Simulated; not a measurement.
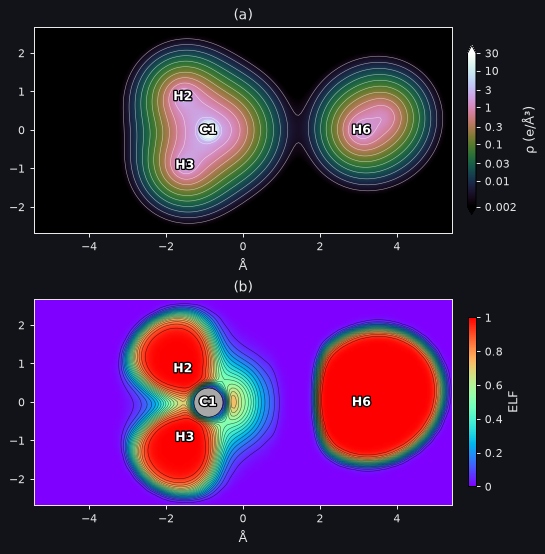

Figure 1: CH6. (a) electron density; (b) ELF on the plane of atoms H2, C1 and H3. Grey discs cover the atomic cores in the ELF map.

At this geometry the atoms fall into two loosely joined parts.

All numbers below come from RKS B3LYP/6-31G* in the program.

```yaml
atoms:
  - { symbol: C, position_ang: [-0.0886, -0.0227, -1.2234] }
  - { symbol: H, position_ang: [-0.2520, 0.8605, -1.8467] }
  - { symbol: H, position_ang: [0.0387, -0.9011, -1.8618] }
  - { symbol: H, position_ang: [-0.9512, -0.1704, -0.5682] }
  - { symbol: H, position_ang: [0.8100, 0.1206, -0.6173] }
  - { symbol: H, position_ang: [0.1304, -0.1368, 2.7550] }
  - { symbol: H, position_ang: [0.3127, 0.2498, 3.3625] }
```

**What does the map show?**

Atoms in the plane: C and H. C–H (1.09 Å): ρ at the midpoint is about 1.9 e/Å³; the ELF climbs to about 1 towards the hydrogen, as it does in any bond to H (a covalent bond by its length).

Run time: the B3LYP/6-31G* relaxation behind this (7 atoms in its input) took 6.5 s of wall time on one thread of Intel Xeon Platinum 8375C (Ice Lake), with a peak memory of 0.1 GiB. The host was shared with other jobs. The program was a development build.
